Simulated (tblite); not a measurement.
## Frequency calculation of C8H13FS

C8H13FS, SMILES C=CC[C@@]1(F)CCCCS1, computed with GFN2-xTB harmonic vibrations, gas phase (tblite 0.8.0).

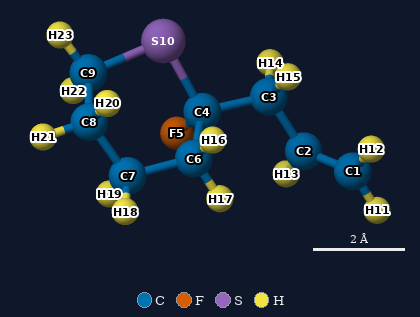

**Figure 1.** The structure (ball-and-stick view, seen at a tilt; atoms are numbered from 1 in the order of the input).

Input file
```
{"job": {"kind": "ir", "xc": "GFN2-xTB", "basis": "xTB"}, "charge": 0, "multiplicity": 1}
C      3.396518    -1.277959     0.061990
C      2.693441    -0.214834    -0.277729
C      1.753828     0.506420     0.637311
C      0.343160     0.595428     0.051811
F      0.403345     1.294889    -1.141135
C     -0.283483    -0.769599    -0.207171
C     -1.661666    -0.674831    -0.861824
C     -2.669224     0.050626     0.027167
C     -2.247920     1.488408     0.273974
S     -0.692561     1.565437     1.218430
H      4.072212    -1.756268    -0.626135
H      3.335189    -1.708583     1.048102
H      2.772183     0.205521    -1.271440
H      2.111856     1.528984     0.789386
H      1.695423     0.014181     1.608516
H     -0.355870    -1.290983     0.749124
H      0.392577    -1.332311    -0.856296
H     -2.020575    -1.683589    -1.074321
H     -1.568563    -0.143868    -1.812191
H     -2.760800    -0.469646     0.983726
H     -3.649192     0.049735    -0.456526
H     -2.087416     2.023079    -0.663056
H     -2.977216     2.026747     0.877471
```

The first line tells a small driver script what to run in tblite; the rest is the geometry in Å.

Run as:
```bash
OMP_NUM_THREADS=1 python <driver script> task.json out
```

The program's output
```
mode    cm-1     km/mol
  1      61.1      0.28
  2      61.8      0.06
  3     107.7      3.71
  4     154.5      1.18
  5     181.8      1.11
  6     258.4      1.40
  7     270.1      3.34
  8     308.4      2.32
  9     353.1      0.39
 10     366.3      3.93
 11     388.2      3.55
 12     398.6      0.33
 13     461.6      3.86
 14     541.7      1.01
 15     600.0      5.40
 16     694.1      2.90
 17     723.9      5.57
 18     798.4     21.87
 19     849.7      9.94
 20     873.2      9.17
 21     899.8     19.79
 22     908.9     11.07
 23     917.8      0.83
 24     949.2     20.43
 25     956.4     36.51
 26    1014.3     21.77
 27    1028.7     13.82
 28    1046.8      3.06
 29    1067.9     17.64
 30    1086.8      5.54
 31    1124.5      3.69
 32    1146.3     15.69
 33    1157.7     26.42
 34    1168.9      4.23
 35    1215.7      6.24
 36    1228.8      9.43
 37    1233.0      3.05
 38    1265.6     15.71
 39    1272.6      1.25
 40    1306.4     12.02
 41    1331.6      2.72
 42    1340.8      1.96
 43    1352.8      0.68
 44    1413.6      3.26
 45    1441.1      0.94
 46    1453.1      3.04
 47    1460.8      1.83
 48    1474.8      2.83
 49    1490.5      1.65
 50    1719.8     11.42
 51    2960.2     11.99
 52    2964.4     29.72
 53    2968.2     21.62
 54    2973.0     11.87
 55    2976.7     10.03
 56    2985.3     26.61
 57    2990.2     37.36
 58    2993.6     51.72
 59    3003.2     26.03
 60    3008.6     19.75
 61    3068.7     18.24
 62    3100.3     22.05
 63    3128.6     46.82
```

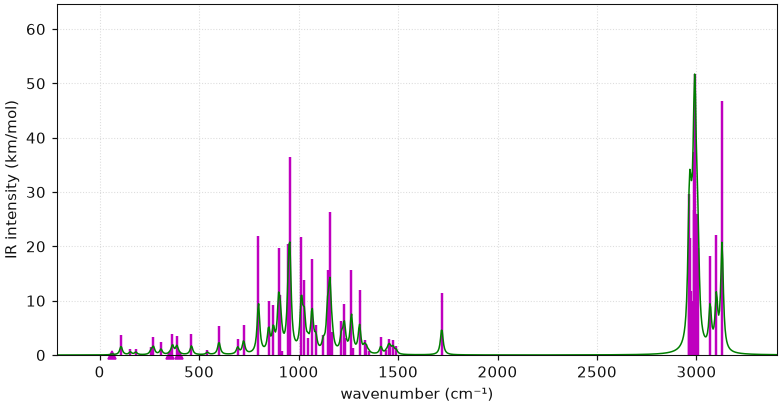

**Figure 2.** Harmonic infrared spectrum, unscaled: sticks (degenerate modes added up, dark ones marked on the axis) with a Lorentzian envelope of 16 cm⁻¹ full width, scaled to the tallest stick. 63 modes from 61 to 3129 cm⁻¹, none imaginary. The strongest line is at 2994 cm⁻¹ (52 km/mol).

Results in brief

- outcome: converged
- total energy: −863.2485 eV
- zero-point energy: 120.1540 kcal/mol
- hardware: 1 CPU thread, shared host
- wall time: 1.1 s
- peak memory: 0.18 GiB

Hardware used: one thread of Arm Neoverse V1. The machine was shared with other jobs.
